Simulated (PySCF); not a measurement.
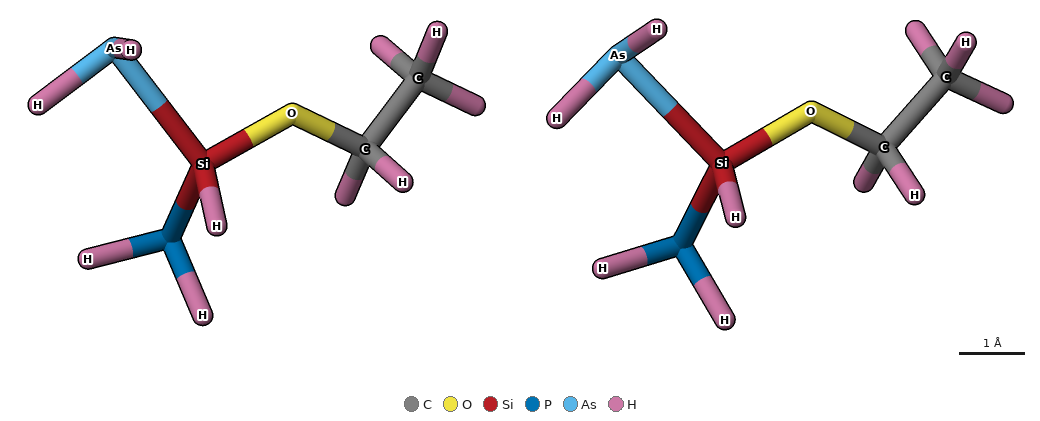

Two geometries of C2H10AsOPSi, drawn at one scale. One is the start of a relaxation, the other its converged end. A stick model, seen at a tilt.

Computed with PBE0-D3(BJ)/def2-SVP geometry optimisation, gas phase (PySCF 2.14.0, density-fitted response routines). 

**Which geometry has the lower energy?**

The right one is the relaxed one. The start comes from GFN2-xTB. The energy falls by 19.1 kJ/mol in 9 geometry steps. The largest force component goes from 1.3 to 0.018 eV/Å. An H atom moves most after the best rigid fit: 0.43 Å. By element the largest moves are H 0.43 Å, As 0.31 Å, C 0.18 Å, P 0.17 Å, O 0.15 Å, Si 0.06 Å. Some distances before and after: H–P 1.382 → 1.430 Å, As–Si 2.315 → 2.360 Å, O–Si 1.625 → 1.666 Å, As–H 1.503 → 1.528 Å. Bond angles that change, for instance: P–Si–As 113.6° → 107.7°, As–Si–H 118.5° → 113.3°, O–Si–As 99.6° → 104.8°.

Timing: the PBE0-D3(BJ)/def2-SVP geometry optimisation behind this (16 atoms in its input) took 2.5 min on one thread (processor not recorded).
